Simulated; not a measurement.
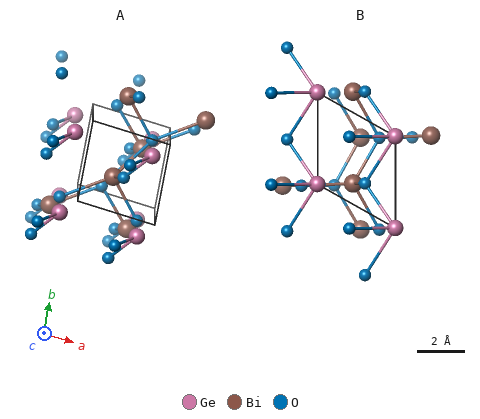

Two geometries of a crystal of GeBi$_{2}$O$_{4}$ (built on the MgIn2Se4-166 type type), drawn at one scale. One is the start of a relaxation, the other its converged end. The picture is a ball-and-stick view of the cell of the calculation, reduced to other axes, seen along the c axis. Lengths and directions refer to the drawn axes.

Computed with DFT, PBEsol, plane waves, PAW. Set-up: plane-wave cutoff 420 eV; k-point mesh 6 × 6 × 6; occupations fermi dirac; smearing width 0.05 eV; no spin polarisation; cell and atoms relaxed; force threshold 0.01 eV/Å; at most 120 steps.

> Which geometry has the lower energy?

Structure A is the relaxed one. Case: shaken. The atom that moves furthest relative to the cell is the Ge atom (0.93 Å along [−1 −1 0]). Largest moves by element: Ge 0.93 Å, O 0.65 Å, Bi 0.60 Å. Cell: a 3.895 → 3.518 Å (−9.7 %), b 3.929 → 3.518 Å (−10.5 %), c 9.731 → 10.250 Å (+5.3 %), α 90.4° → 99.1°, β 100.5° → 98.8°, γ 118.8° → 95.4°. Volume −3.7 %. Near-neighbour distances that change, for instance: Ge–O 2.482 → 1.849 Å, Ge–O 2.444 → 1.849 Å, Ge–O 2.399 → 2.909 Å, Bi–O 2.242 → 2.462 Å. Among the angles between lasting bonds that change: O–Bi–O 120.2° → 155.2°, Bi–O–Bi 120.2° → 155.2°, O–Bi–O 123.2° → 155.2°. The space group (tolerance 0.01 Å) goes from P1 (No. 1) to C2 (No. 5). After 25 accepted moves (31 points after the start) the energy has fallen by 121 meV per atom. Largest force component: 1.2 eV/Å at the start, 0.0053 eV/Å at the end. Pressure: 0.56 GPa at the start and 0.00 GPa at the end. The line search rejected the trial steps at points 6, 18 of the run, counted from 0. At 4 points the geometry stayed and the basis and grid were re-selected for the new cell (energy shift of 7.7 meV per atom at most each time). Cost: 9 min on 4 threads of Arm Neoverse V2, on a shared host, peak memory 0.85 GiB.
